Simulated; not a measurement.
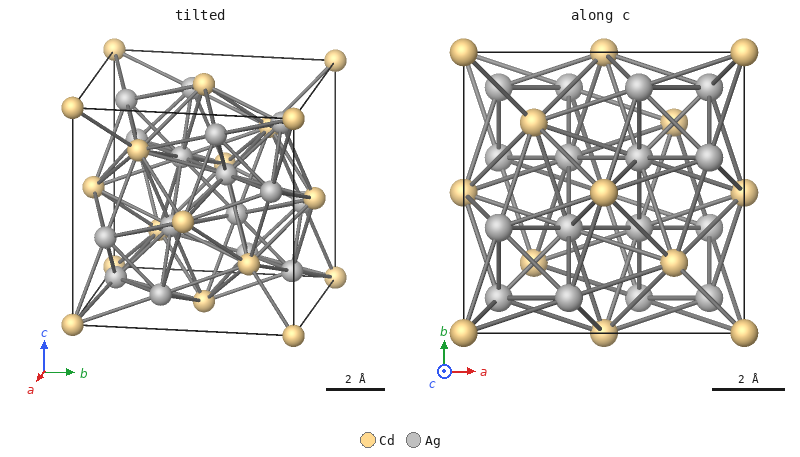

Structure drawing (ball-and-stick), viewed slightly off an axis and along the c axis. Thin lines show the conventional unit cell, with boundary atoms drawn in all their periodic places.

CdAg2, cubic Laves phase (C15, MgCu₂ type), space group Fd-3m (No. 227), a = 7.861 Å, b = 7.861 Å, c = 7.861 Å, α = 90.00°, β = 90.00°, γ = 90.00°. It derives from a structure type filled with these elements by a generator (whether the compound takes this form wasn't checked). Earlier steps of the study may have refined or changed the cell and positions. It was the input of a calculation with the program.

This one geometry was computed with an electronic-structure code (DFT, plane waves, PAW) at three levels of theory: r2SCAN, PBEsol and PBE.

Which level gives the highest pressure at this volume, and what does that say about its equilibrium volume?

Highest: PBE (0.0 GPa), which points to the largest equilibrium volume. Lowest, with the smallest volume: PBEsol (-5.2 GPa). Levels within 0.5 GPa of each other can't be told apart.

How does the band gap change with the level of theory?

All levels give a metal.

Collect the results in a table.

| level | cutoff (eV) | k-mesh of the run's cell | gap (eV) | pressure (GPa) |
| --- | --- | --- | --- | --- |
| r2SCAN | 500 | 8×8×8 | metal | -2.6 |
| PBEsol | 420 | 8×8×8 | metal | -5.2 |
| PBE | 420 | 8×8×8 | metal | 0.0 |

Gaps are taken on the k-mesh, the band path or extra points of each run.

Wall time of the runs with 6 atoms in the input: PBEsol single point, 65 s; PBE single point, 66 s; r2SCAN single point, 1.8 min. They ran on one thread of Arm Neoverse V1. Launch command: `dft run input.yaml --threads 1 --pin off --max-ram 2048MiB --backend cpu --events-out ev --progress --plain --runs-dir out`. This isn't a like-for-like benchmark. The hosts were shared with other jobs. The program was a development build.
